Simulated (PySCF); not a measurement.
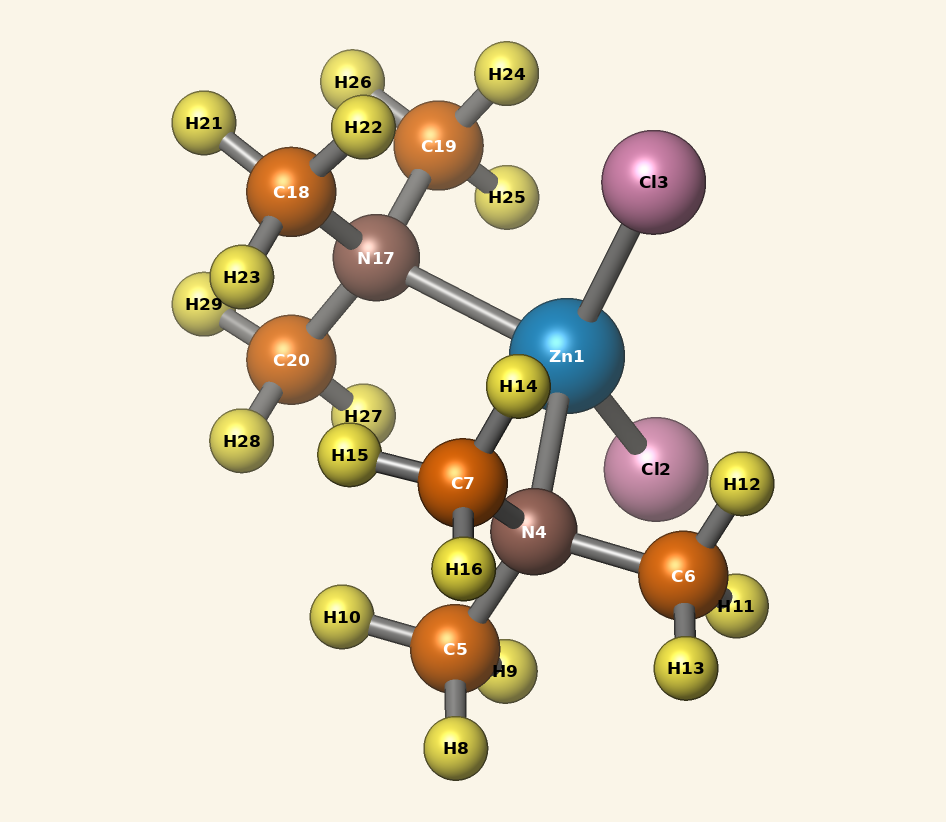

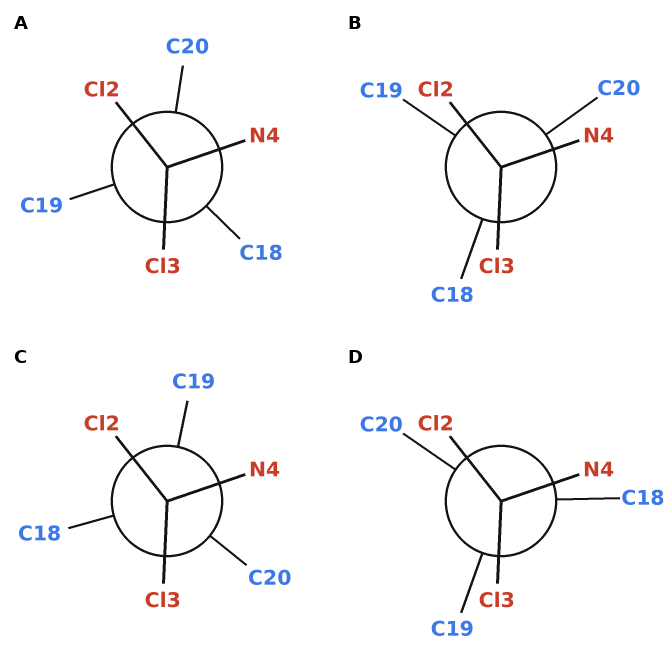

Depth is shown by fading: the farther an atom, the more it takes the colour of the background. Bonds that would overlap in a projection are set slightly apart. The computed structure is the end point of a PBE0-D3(BJ)/def2-SVP optimisation. No frequency run is at hand to confirm it as a minimum.

Which Newman projection shows the view along Zn1–N17, with Zn1 in front?

Answer. A. The torsion angle Cl2–Zn1–N17–C18 is 173°, antiperiplanar (anti).

Time and hardware: the PBE0-D3(BJ)/def2-SVP geometry optimisation behind this (29 atoms in its input) took 3.3 min on 2 threads of AMD EPYC 9R45, with a peak memory of 2.2 GiB. The host was shared with other jobs.
